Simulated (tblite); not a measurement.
Geometry relaxation, with input and output: C₅H₅NO₂Si

C₅H₅NO₂Si, computed with GFN2-xTB geometry optimisation, gas phase (tblite 0.8.0).

It belongs to a series of runs on one base structure; here: constitutional isomer.

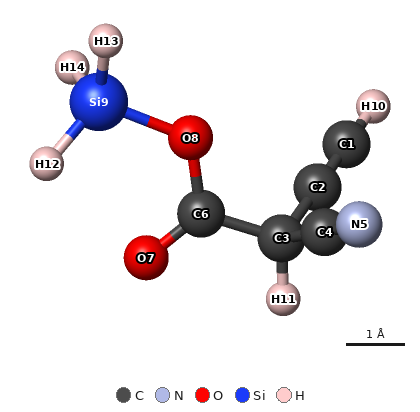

*The input geometry (ball-and-stick view, seen at a tilt; atoms are numbered from 1 in the order of the input).*

Bond lengths as drawn: C–C 1.22 to 1.47 Å, C–H 1.07 to 1.12 Å, C–N 1.17 Å, C–O 1.25 to 1.41 Å, H–Si 1.46 to 1.48 Å and O–Si 1.73 Å.

The input
```
{"job": {"kind": "relax", "xc": "GFN2-xTB", "basis": "xTB"}, "charge": 0, "multiplicity": 1}
C     -2.251600    -1.389200     1.294800
C     -1.826700    -0.756900     0.339800
C     -1.294000    -0.002800    -0.802300
C     -1.692000     1.400300    -0.653700
N     -2.001600     2.514700    -0.488600
C      0.175200    -0.125000    -0.797900
O      0.790000    -0.630200    -1.760600
O      0.836500     0.364500     0.351400
Si     2.561200     0.267300     0.479400
H     -2.641900    -1.919500     2.137400
H     -1.709800    -0.418900    -1.751900
H      3.175100     0.375400    -0.846300
H      2.979800     1.354200     1.393100
H      2.899100    -1.034500     1.083100
```

The first line tells a small driver script what to run in tblite; the rest is the geometry in Å.

Command:
```bash
OMP_NUM_THREADS=1 python <driver script> task.json out
```

What the program printed
```
step      E/eV     max force
  0    -706.61926    4.405
  1    -706.46034   11.080
  2    -706.94647    3.072
  3    -706.93008    3.607
  4    -707.04544    1.324
  5    -706.99689    3.086
  6    -707.07886    0.443
  7    -707.08848    0.414
  8    -707.11688    0.397
  9    -707.12600    0.294
 10    -707.14416    0.275
 11    -707.15131    0.274
 12    -707.15733    0.181
 13    -707.16024    0.121
 14    -707.16197    0.111
 15    -707.16336    0.088
 16    -707.16503    0.133
 17    -707.16684    0.122
 18    -707.16853    0.099
 19    -707.16990    0.098
 20    -707.17115    0.118
 21    -707.17239    0.126
 22    -707.17353    0.094
 23    -707.17456    0.080
 24    -707.17566    0.108
 25    -707.17705    0.129
 26    -707.17874    0.114
 27    -707.18045    0.111
 28    -707.18189    0.089
 29    -707.18311    0.087
 30    -707.18413    0.079
 31    -707.18491    0.076
 32    -707.18562    0.070
 33    -707.18632    0.069
 34    -707.18685    0.060
 35    -707.18716    0.034
 36    -707.18735    0.037
 37    -707.18757    0.039
 38    -707.18785    0.048
 39    -707.18811    0.045
 40    -707.18831    0.036
 41    -707.18848    0.036
 42    -707.18866    0.038
 43    -707.18890    0.041
 44    -707.18913    0.036
 45    -707.18931    0.035
 46    -707.18946    0.039
 47    -707.18963    0.041
 48    -707.18984    0.039
 49    -707.19010    0.044
 50    -707.19032    0.041
 51    -707.19043    0.026
 52    -707.19049    0.016
 53    -707.19053    0.016
 54    -707.19059    0.024
 55    -707.19066    0.031
 56    -707.19071    0.018
 57    -707.19075    0.014
 58    -707.19079    0.020
 59    -707.19086    0.030
 60    -707.19097    0.045
 61    -707.19110    0.037
 62    -707.19121    0.030
 63    -707.19133    0.028
 64    -707.19149    0.047
 65    -707.19176    0.063
 66    -707.19209    0.055
 67    -707.19238    0.053
 68    -707.19256    0.042
 69    -707.19271    0.051
 70    -707.19289    0.055
 71    -707.19309    0.040
 72    -707.19322    0.020
 73    -707.19329    0.035
 74    -707.19337    0.043
 75    -707.19348    0.040
 76    -707.19356    0.028
 77    -707.19361    0.016
 78    -707.19363    0.015
 79    -707.19366    0.016
 80    -707.19370    0.026
 81    -707.19379    0.043
 82    -707.19395    0.062
 83    -707.19417    0.067
 84    -707.19438    0.049
 85    -707.19451    0.027
 86    -707.19455    0.021
 87    -707.19459    0.024
 88    -707.19465    0.026
 89    -707.19478    0.028
 90    -707.19486    0.032
 91    -707.19491    0.021
 92    -707.19493    0.010
 93    -707.19495    0.012
 94    -707.19498    0.019
 95    -707.19501    0.023
 96    -707.19504    0.023
 97    -707.19508    0.018
 98    -707.19513    0.019
 99    -707.19518    0.018
100    -707.19522    0.016
101    -707.19526    0.017
102    -707.19531    0.019
103    -707.19541    0.032
104    -707.19560    0.043
105    -707.19584    0.066
106    -707.19595    0.133
107    -707.19613    0.035
108    -707.19616    0.078
109    -707.19619    0.036
110    -707.19621    0.016
111    -707.19621    0.015
112    -707.19621    0.010
```

Trajectory as extended XYZ (Å, eV, eV/Å), 8 of the 113 frames kept, from step=0 to step=112
```
14
Properties=species:S:1:pos:R:3:forces:R:3 step=0 energy=-706.61926
C    -2.2516   -1.3892    1.2948    0.6950   1.1250  -1.5660
C    -1.8267   -0.7569    0.3398   -0.9410  -1.2580   1.9100
C    -1.2940   -0.0028   -0.8023   -1.4690   0.2640   0.3600
C    -1.6920    1.4003   -0.6537   -0.7260   2.6540   0.5000
N    -2.0016    2.5147   -0.4886    0.8750  -3.1860  -0.5320
C     0.1752   -0.1250   -0.7979    4.2970  -0.5780  -0.7810
O     0.7900   -0.6302   -1.7606   -1.5840   1.5040   3.0430
O     0.8365    0.3645    0.3514   -0.3290  -1.1310  -2.5300
Si    2.5612    0.2673    0.4794   -0.4670  -0.0200   0.0650
H    -2.6419   -1.9195    2.1374    0.2890   0.3480  -0.6180
H    -1.7098   -0.4189   -1.7519    0.2680   0.2660   0.4320
H     3.1751    0.3754   -0.8463   -0.1810   0.0790   0.1620
H     2.9798    1.3542    1.3931   -0.4630  -0.2260  -0.3260
H     2.8991   -1.0345    1.0831   -0.2630   0.1580  -0.1200
14
Properties=species:S:1:pos:R:3:forces:R:3 step=16 energy=-707.16503
C    -2.2435   -1.3670    1.3060    0.0160  -0.0210   0.0190
C    -1.7962   -0.7536    0.3822   -0.0140   0.0440  -0.0460
C    -1.2668    0.0121   -0.7353    0.0420   0.0020  -0.0150
C    -1.6467    1.4021   -0.6060   -0.0580  -0.0010   0.0320
N    -1.9825    2.4893   -0.5109    0.0760   0.0020   0.0110
C     0.2638   -0.1314   -0.7913    0.0950  -0.0420  -0.0320
O     0.8131   -0.6388   -1.7287   -0.0390  -0.0550  -0.0660
O     0.8895    0.3342    0.2594   -0.1090   0.0610   0.0470
Si    2.5516    0.2396    0.4460   -0.0250   0.0290   0.0230
H    -2.6366   -1.9219    2.1050    0.0140   0.0120  -0.0020
H    -1.6594   -0.3721   -1.6869   -0.0510  -0.0230   0.0350
H     3.1804    0.4058   -0.8542    0.0670  -0.0020   0.0120
H     2.7451    1.3681    1.3416   -0.0340   0.0040   0.0190
H     2.7876   -1.0669    1.0509    0.0180  -0.0090  -0.0340
14
Properties=species:S:1:pos:R:3:forces:R:3 step=32 energy=-707.18562
C    -2.2114   -1.3651    1.3211    0.0230  -0.0070   0.0030
C    -1.7987   -0.7540    0.3797    0.0240   0.0000  -0.0150
C    -1.2875   -0.0030   -0.7556    0.0020   0.0130  -0.0270
C    -1.5983    1.4003   -0.5989    0.0070   0.0340   0.0610
N    -1.8288    2.5096   -0.4592   -0.0090   0.0170  -0.0220
C     0.2412   -0.1751   -0.8458    0.0370  -0.0150   0.0000
O     0.7685   -0.7544   -1.7520   -0.0060  -0.0280   0.0070
O     0.8740    0.3745    0.1602    0.0100  -0.0290   0.0280
Si    2.5171    0.2713    0.4517    0.0220   0.0130   0.0120
H    -2.5791   -1.9147    2.1353   -0.0030   0.0100   0.0040
H    -1.7298   -0.3756   -1.6869   -0.0270  -0.0230  -0.0310
H     3.2696    0.4823   -0.7795   -0.0440   0.0110   0.0260
H     2.6084    1.3667    1.4066   -0.0060  -0.0520  -0.0240
H     2.7540   -1.0633    1.0012   -0.0290   0.0550  -0.0210
14
Properties=species:S:1:pos:R:3:forces:R:3 step=48 energy=-707.18984
C    -2.1768   -1.3585    1.3192   -0.0050   0.0090  -0.0080
C    -1.7915   -0.7478    0.3656   -0.0110  -0.0200  -0.0170
C    -1.2889    0.0042   -0.7745   -0.0190   0.0060   0.0190
C    -1.5796    1.4102   -0.5952    0.0010   0.0180  -0.0130
N    -1.8011    2.5211   -0.4526    0.0060  -0.0120  -0.0010
C     0.2367   -0.2037   -0.8503   -0.0310  -0.0090   0.0040
O     0.7616   -0.8273   -1.7277    0.0060   0.0160   0.0350
O     0.8611    0.3615    0.1532    0.0010  -0.0120  -0.0170
Si    2.5003    0.2751    0.4569    0.0220   0.0050  -0.0070
H    -2.5396   -1.9001    2.1415    0.0160   0.0100  -0.0130
H    -1.7481   -0.3536   -1.7053    0.0250  -0.0070   0.0270
H     3.2361    0.5345   -0.7731    0.0020  -0.0040   0.0040
H     2.5753    1.3465    1.4364   -0.0100  -0.0110   0.0040
H     2.7539   -1.0624    0.9838   -0.0010   0.0110  -0.0180
14
Properties=species:S:1:pos:R:3:forces:R:3 step=64 energy=-707.19149
C    -2.1716   -1.3591    1.3195   -0.0160   0.0190  -0.0070
C    -1.8079   -0.7466    0.3584    0.0230   0.0070   0.0010
C    -1.2931    0.0073   -0.7752   -0.0140  -0.0070   0.0060
C    -1.5725    1.4170   -0.6061    0.0140  -0.0450   0.0020
N    -1.7804    2.5315   -0.4743   -0.0090   0.0260   0.0030
C     0.2308   -0.2169   -0.8276   -0.0220   0.0270  -0.0020
O     0.7615   -0.8740   -1.6763   -0.0020  -0.0130   0.0000
O     0.8523    0.3766    0.1602    0.0070   0.0010  -0.0010
Si    2.4942    0.2825    0.4487    0.0260  -0.0180   0.0080
H    -2.5256   -1.8975    2.1480    0.0050   0.0050  -0.0270
H    -1.7383   -0.3478   -1.7129   -0.0050  -0.0230   0.0140
H     3.2257    0.5843   -0.7737   -0.0100   0.0150  -0.0110
H     2.5595    1.3136    1.4692    0.0060   0.0110   0.0170
H     2.7648   -1.0712    0.9200   -0.0030  -0.0070  -0.0020
14
Properties=species:S:1:pos:R:3:forces:R:3 step=80 energy=-707.19370
C    -2.1999   -1.3525    1.3209   -0.0050   0.0040   0.0010
C    -1.8121   -0.7343    0.3735    0.0070  -0.0090  -0.0070
C    -1.2867    0.0055   -0.7632    0.0100  -0.0010  -0.0080
C    -1.5718    1.4166   -0.6265   -0.0140   0.0090   0.0060
N    -1.7856    2.5331   -0.5218    0.0000  -0.0040   0.0010
C     0.2365   -0.2169   -0.7943    0.0080  -0.0220   0.0120
O     0.7730   -0.9137   -1.6081   -0.0050   0.0140   0.0010
O     0.8562    0.4114    0.1731    0.0090  -0.0020  -0.0080
Si    2.5043    0.2899    0.4342   -0.0010  -0.0020   0.0030
H    -2.5652   -1.8995    2.1377   -0.0060   0.0080   0.0090
H    -1.7204   -0.3748   -1.6962   -0.0050   0.0010  -0.0080
H     3.2013    0.6727   -0.7866   -0.0020   0.0030   0.0070
H     2.5922    1.2530    1.5189   -0.0030  -0.0020  -0.0030
H     2.7776   -1.0909    0.8162    0.0080   0.0030  -0.0070
14
Properties=species:S:1:pos:R:3:forces:R:3 step=96 energy=-707.19504
C    -2.2326   -1.3223    1.3303    0.0040   0.0020  -0.0040
C    -1.8190   -0.7371    0.3728    0.0010  -0.0040   0.0060
C    -1.2778   -0.0101   -0.7652   -0.0030   0.0010   0.0020
C    -1.5703    1.4002   -0.6296   -0.0010   0.0020  -0.0010
N    -1.7968    2.5137   -0.5201    0.0080   0.0000  -0.0050
C     0.2452   -0.2348   -0.7867   -0.0070   0.0020   0.0140
O     0.7835   -0.9389   -1.5926    0.0070  -0.0020  -0.0220
O     0.8640    0.4013    0.1761   -0.0010   0.0040   0.0060
Si    2.5151    0.2963    0.4261   -0.0060   0.0040  -0.0020
H    -2.6152   -1.8456    2.1549   -0.0010   0.0010  -0.0010
H    -1.7056   -0.3920   -1.7005   -0.0010  -0.0030   0.0020
H     3.1947    0.7690   -0.7726   -0.0030   0.0030  -0.0080
H     2.5865    1.1961    1.5646   -0.0040   0.0000   0.0060
H     2.8276   -1.0963    0.7203    0.0070  -0.0100   0.0060
14
Properties=species:S:1:pos:R:3:forces:R:3 step=112 energy=-707.19621
C    -2.2617   -1.2987    1.3499    0.0060   0.0060  -0.0030
C    -1.8287   -0.7347    0.3882   -0.0020  -0.0020   0.0060
C    -1.2756   -0.0333   -0.7592   -0.0010   0.0020   0.0000
C    -1.5510    1.3831   -0.6493   -0.0020   0.0020  -0.0020
N    -1.7528    2.5030   -0.5585   -0.0050  -0.0010  -0.0050
C     0.2489   -0.2469   -0.7832    0.0030  -0.0050  -0.0080
O     0.7999   -0.8900   -1.6311   -0.0060   0.0060   0.0050
O     0.8558    0.3406    0.2171    0.0020  -0.0020  -0.0010
Si    2.5151    0.2969    0.4266    0.0020  -0.0040   0.0000
H    -2.6583   -1.8019    2.1802    0.0020  -0.0020   0.0000
H    -1.7026   -0.4262   -1.6904   -0.0020   0.0010   0.0010
H     3.1372    0.8617   -0.7638    0.0040   0.0010   0.0040
H     2.5728    1.1386    1.6097   -0.0010  -0.0030   0.0010
H     2.9002   -1.0927    0.6417    0.0010   0.0010   0.0010
```

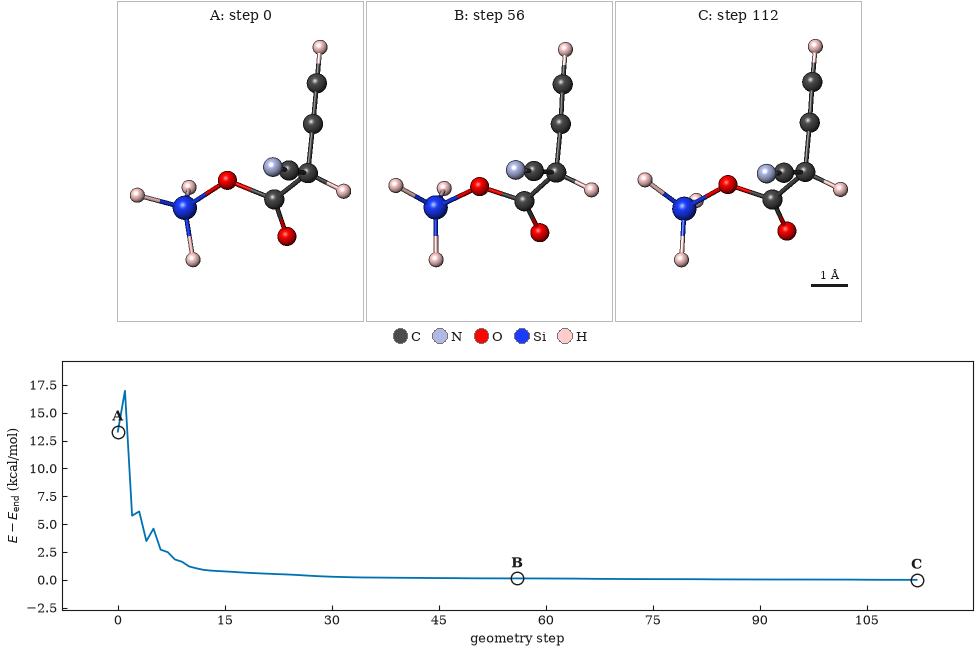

*Frames of the relaxation (ball-and-stick view, seen at a tilt) above the curves, on which the letters mark them (steps are counted from 0).*

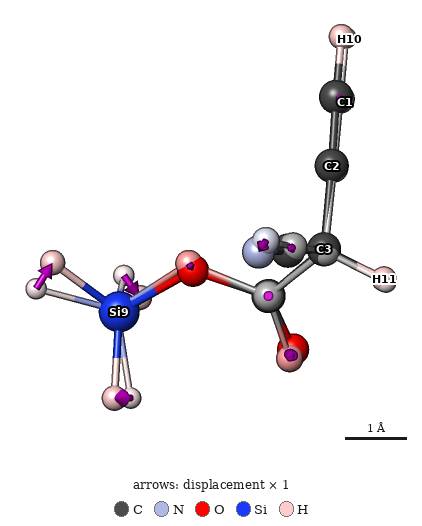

*Start (faint) and end (solid) with the displacements as pink arrows, at true length (ball-and-stick view, seen at a tilt). The two geometries are laid on each other by the best rigid fit.*

The energy falls by 13.3 kcal/mol in 112 geometry steps. Largest force component: 4.3 eV/Å at the start, 0.008 eV/Å at the end. The atom that moves furthest after the best rigid fit is H13 (0.51 Å). Largest moves by element: H 0.51 Å, O 0.29 Å, N 0.25 Å, C 0.14 Å, Si 0.08 Å. Distances before and after: C6–O8 1.413 → 1.309 Å, C3–C6 1.474 → 1.540 Å, O8–Si9 1.732 → 1.673 Å, C6–O7 1.249 → 1.198 Å. Among the angles that change: O8–Si9–H13 106.6° → 97.3°, H13–Si9–H14 109.3° → 114.9°, C3–C6–O8 116.1° → 112.6°. (Atoms are counted from 1 in the order of the input.)

Results in brief

| quantity | value |
| --- | --- |
| outcome | converged |
| total energy | −707.1962 eV |
| hardware | 1 CPU thread, shared host |
| wall time | 0.57 s |
| peak memory | 0.18 GiB |

Hardware: one thread of Intel Xeon 6975P-C. The machine was shared with other jobs.
